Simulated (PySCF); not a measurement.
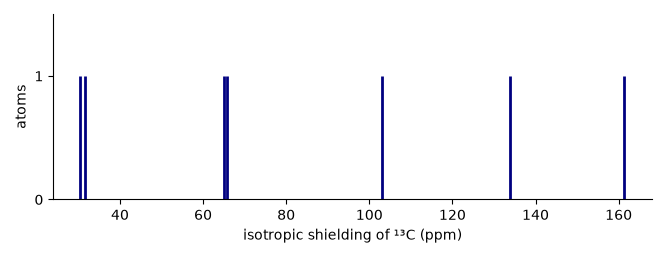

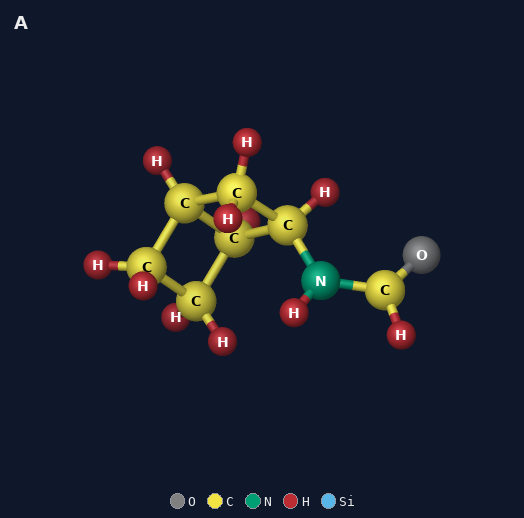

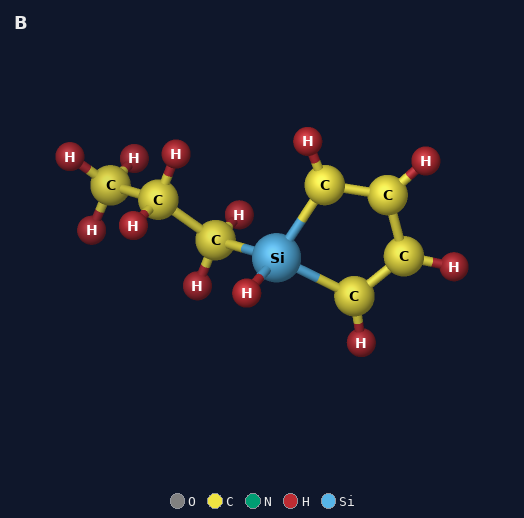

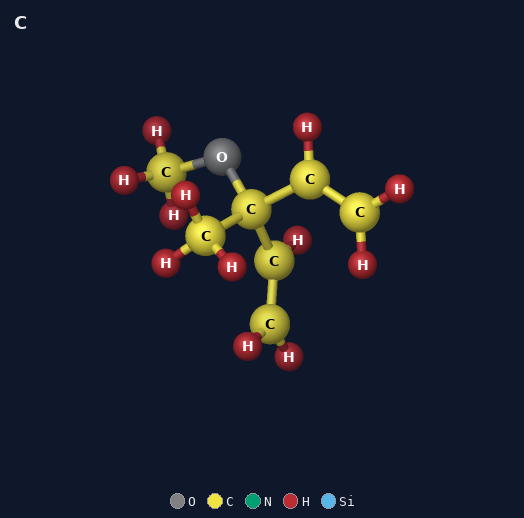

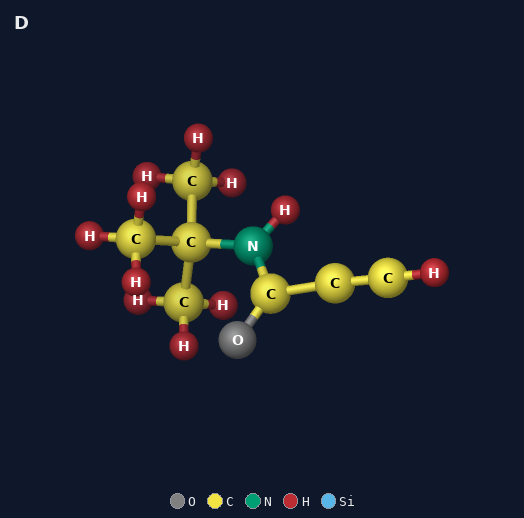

The sticks are computed shieldings of one of the molecules, for one fixed geometry (GFN2-xTB) with near-equal lines merged to their mean. Low shielding means a high chemical shift. Method: GIAO PBE0/pcSseg-1 NMR shielding, non-relativistic, gas phase (PySCF 2.14.0).

**Which molecule gives this pattern?**

C, `C=CC(C)(C=C)OC`. Its 7 C atoms give lines at 30.5, 31.6, 64.9, 65.8, 103.0, 133.9, 161.4 ppm.

The geometry is semi-empirical. Around Si such bond lengths and angles can be off by a tenth of an ångström or more and by several degrees, and values that hang on the shape move with them.

Cost: 4 timed runs behind this (PBE0/pcSseg-1 NMR shielding; inputs of 20 atoms) took 32 to 39 s of wall time each, on one thread (processor not recorded).
